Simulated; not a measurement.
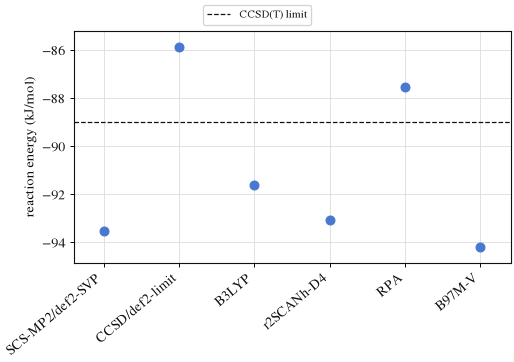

Electronic reaction energy of CH₇BSi (BC[SiH3]) + CH₄S (CS) → CH₅BS (BSC) + CH₆Si (C[SiH3]) (SMILES in brackets) at several levels (functionals in def2-TZVPP unless a basis is named), isolated molecules at PBE0-D4 triple-zeta geometries, minima by their frequencies, no zero-point or thermal terms. The line is frozen-core CCSD(T) at the basis limit (MP2 extrapolated from triple and quadruple zeta, plus CCSD(T) less MP2 in a smaller set). RPA holds a correlation term that converges slowly with the basis, so part of the distance to the limit is basis error. No dispersion term is added to B3LYP. The distance of SCS-MP2/def2-SVP to the limit includes basis error.

Question: Which level comes closest to the line (CCSD(T) limit), and which misses most?

Answer: Closest RPA (−87.5 kJ/mol), against −89.0 kJ/mol; farthest B97M-V (−94.2 kJ/mol).

Question: Give the values.

Answer:
```csv
level,kJ/mol,less CCSD(T) limit
SCS-MP2/def2-SVP,−93.5,−4.6
CCSD/def2-limit,−85.9,3.1
B3LYP,−91.6,−2.6
r2SCANh-D4,−93.1,−4.1
RPA,−87.5,1.5
B97M-V,−94.2,−5.2
CCSD(T) limit,−89.0,0.0
```
